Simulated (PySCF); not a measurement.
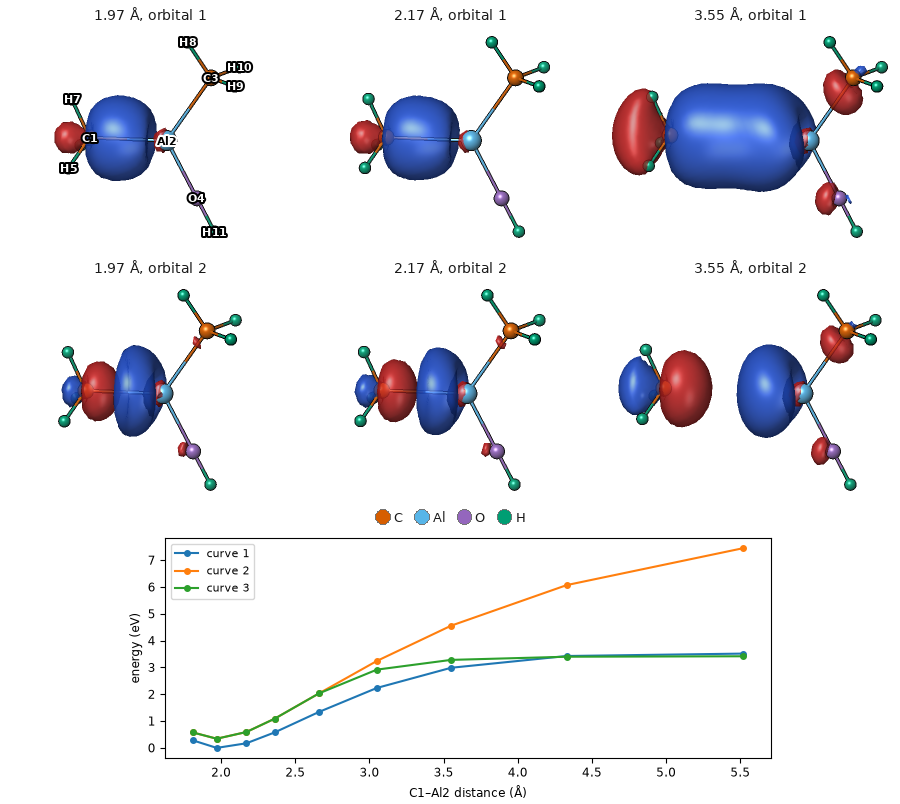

Figure 1: C$_{2}$H$_{7}$AlO, SMILES `C[Al](C)O`. Rigid stretch of the C1–Al2 bond. The two CASSCF(2,2) natural orbitals nearest half filling (orbital 1 the more occupied). Below: energies along the scan, from the lowest point of the three curves.

PySCF calculation, def2-SVP basis, gas phase; geometry: GFN2-xTB. No frequency check shows the geometry to be a minimum.

How do the occupations change along the stretch?

Answer. 1.97 Å: 1.98 and 0.02; 2.17 Å: 1.97 and 0.03; 3.55 Å: 1.64 and 0.36. At the longest distance computed (5.52 Å) they are 1.07 and 0.93, and the effective number of unpaired electrons is 2.0.

Which curve is which method?

Answer. Curve 1 is CASSCF(2,2). Curve 2 is RHF. Curve 3 is UHF. RHF rises too steeply because it keeps both electrons in one orbital and so mixes in ionic fragments.

Where does the UHF solution part from RHF?

Answer. Between 2.66 Å (⟨S²⟩ = 0, the two coincide) and 3.05 Å (⟨S²⟩ = 0.56); at 5.52 Å ⟨S²⟩ is 1.01 and UHF lies 4.0 eV below RHF.

How much energy does the stretch cost?

Answer. By CASSCF, 3.5 eV from the lowest point of the scan (1.97 Å) to 5.52 Å; RHF gives 7.1 eV from its own lowest point. The fragments aren't relaxed and dynamic correlation is missing, so this isn't a bond dissociation energy.

Cost: the PySCF run behind this (11 atoms in its input) took 3.9 min of wall time on one thread of AMD EPYC 7R43 (Zen 3). The host was shared, so the time is rough.
